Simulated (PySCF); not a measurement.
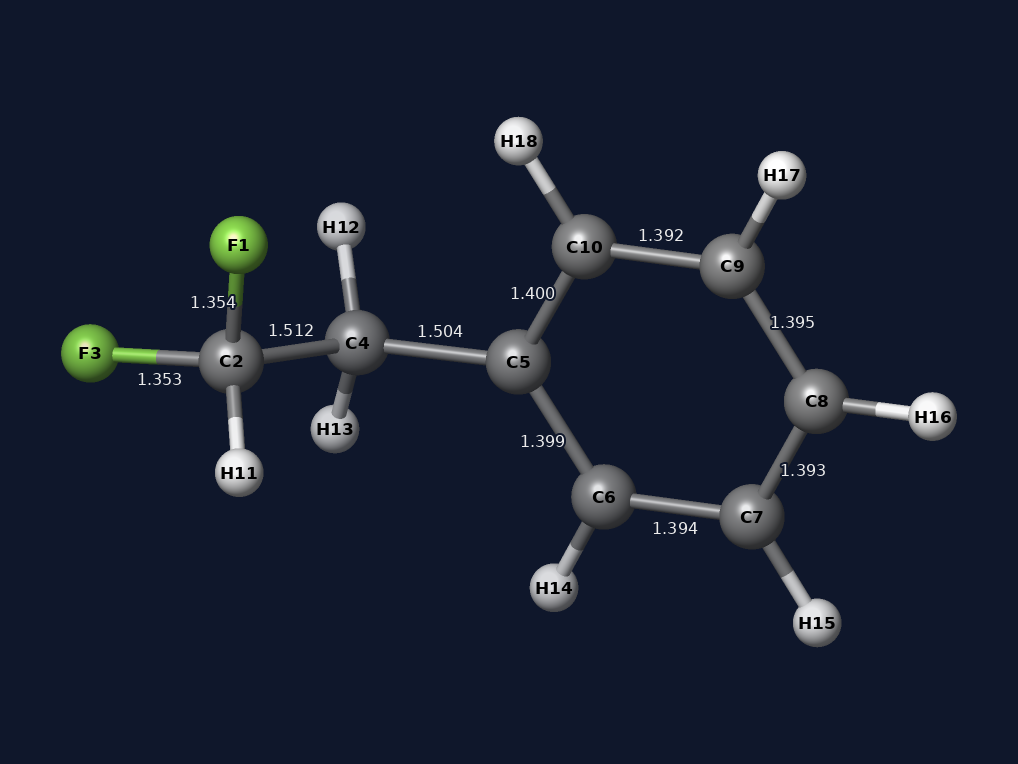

The numbers beside the sticks are distances in Å. Sticks don't show bond order. Computed geometry: PBE0-D3(BJ)/def2-SVP optimisation. No frequency run is at hand to confirm it as a minimum.

> Assign a bond order to each marked bond.

F1–C2 single; C2–F3 single; C2–C4 single; C4–C5 single; C5–C6 aromatic; C5–C10 aromatic; C6–C7 aromatic; C7–C8 aromatic; C8–C9 aromatic; C9–C10 aromatic.

> Write the SMILES.

FC(F)Cc1ccccc1

Run time: the PBE0-D3(BJ)/def2-SVP geometry optimisation behind this (18 atoms in its input) took 2.2 min (wall time) on one thread (processor not recorded).
